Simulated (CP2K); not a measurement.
# 60SiO₂–30CaO–10Al₂O₃ (mol %) glass: pair distribution functions

A 60SiO₂–30CaO–10Al₂O₃ (mol %) glass at 2.57 g/cm³. 87 atoms were melted at 4000 K with the pair potential of Pedone and co-workers (2006) and cooled to 300 K at 800 K/ps. After that cell and atoms were relaxed with PBE in CP2K. g(r) compares the number of pairs at each distance with that of a uniform spread of atoms, here smoothed by 0.07 Å. Other pairs aren't drawn.

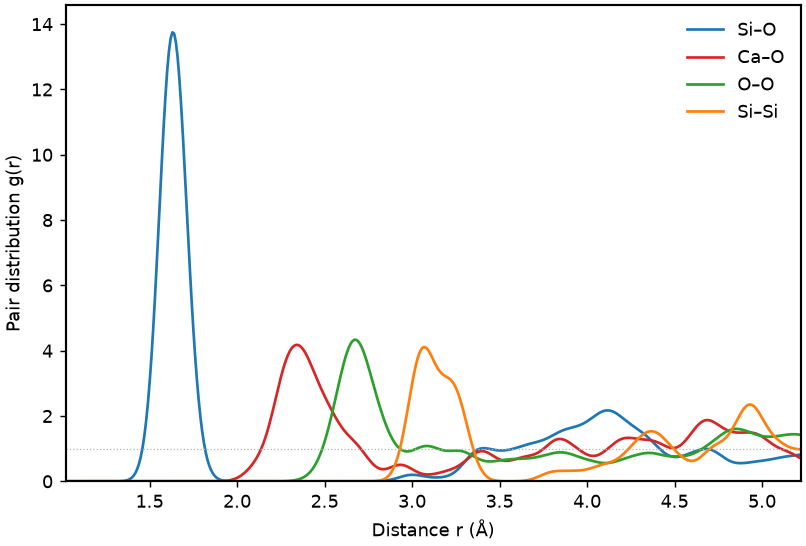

The Si–O bonds average 1.64 Å, with a spread of 0.03 Å, and no Si–O pair lies between 1.74 and 2.99 Å, so neighbours can be counted without a choice of cutoff: every Si atom has four. The first O–O peak is at 2.68 Å, 1.63 times the bond length; in a regular tetrahedron the edge is 1.63 times the distance from the centre to a corner. g(r) of Ca–O peaks at 2.3 Å. Counted to 2.9 Å, a Ca atom has 5.2 O neighbours on average, and 0.1 Å more makes that 5.7. Beyond 5.2 Å, half the width of the box, the cell's own copies would show.

Unless a measurement is named, the values are calculated.

Measured cost: 19 min on 8 MPI ranks of Intel Xeon at 2.70GHz, shared host (CP2K, relaxation, PBE, Ca3Al2Si6O18, 87 atoms, k-mesh 1×1×1, basis DZVP-MOLOPT-SR-GTH).
